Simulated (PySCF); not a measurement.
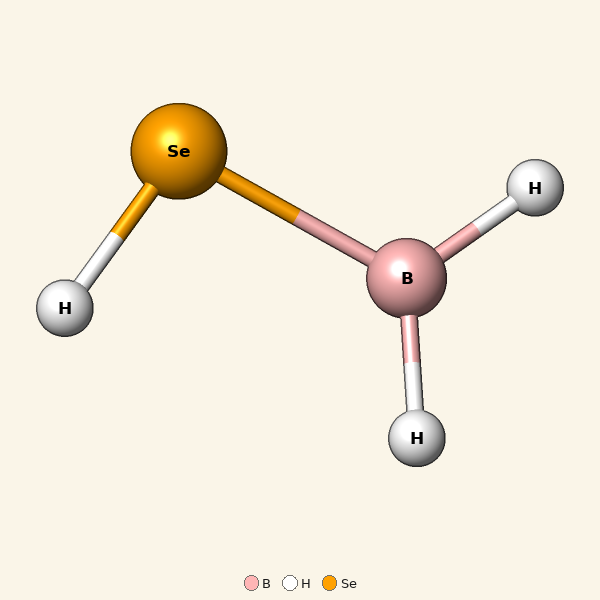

Rendered structure (ball-and-stick style).

The geometry was computed by an optimisation with PBE0-D4/def2-TZVP. No frequency run is at hand to confirm it as a minimum.

Identify the structure.

Formula BH₃Se. The point group is Cs. All atoms lie on one plane. Coordination: 1 B trigonal planar; 1 Se bent.

Cost: the PBE0-D4/def2-TZVP relaxation behind this (5 atoms in its input) took 25 s (wall time) on 4 threads of Arm Neoverse V2. The host was shared, so the time is rough.
